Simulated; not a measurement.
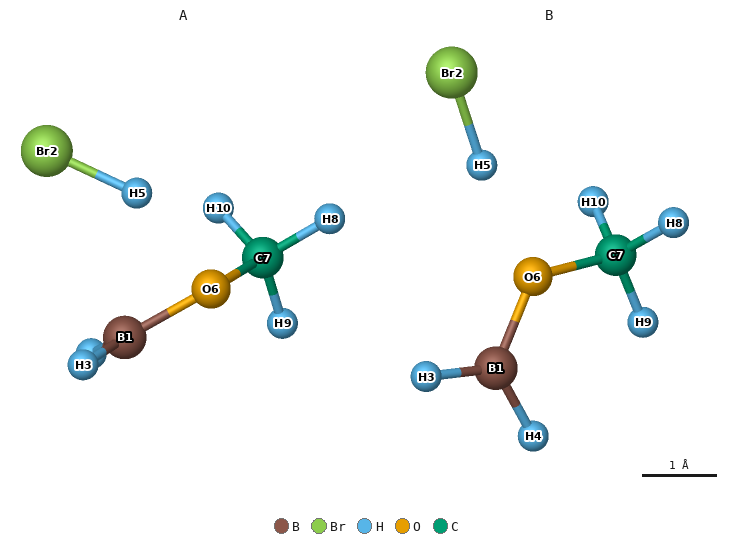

Two geometries of CH₆BBrO (started from a transition state, displaced along its imaginary mode), drawn at one scale. One is the start of a relaxation, the other its converged end. The picture is a ball-and-stick view, seen at a tilt.

Theory: RKS PBE0-D4/def2-TZVP. Set-up: force threshold 0.005 eV/Å; at most 200 steps.

Which geometry has the lower energy?

Structure B is the relaxed one. Over 24 accepted moves (29 points after the start) the energy falls by 0.618 eV. Largest force component: 3.3 eV/Å at the start, 0.0036 eV/Å at the end. The line search rejected the trial steps at points 9, 15, 17, 20, 28 of the run, counted from 0. H4 moves most after the best rigid fit: 1.56 Å. Largest moves by element: H 1.56 Å, Br 1.40 Å, O 0.76 Å, B 0.45 Å, C 0.21 Å. Near-neighbour distances that change, for instance: B1–Br2 2.765 → 4.246 Å, Br2–H5 1.349 → 1.441 Å, B1–H3 1.206 → 1.194 Å, C7–H10 1.098 → 1.091 Å. Among the angles between lasting bonds that change: B1–O6–C7 119.1° → 123.0°, O6–C7–H10 112.4° → 108.6°, O6–C7–H9 107.6° → 110.6°. Among other motions, groups turn about O6–C7 by about 60°. The run took roughly 4 core-minutes on a shared host.
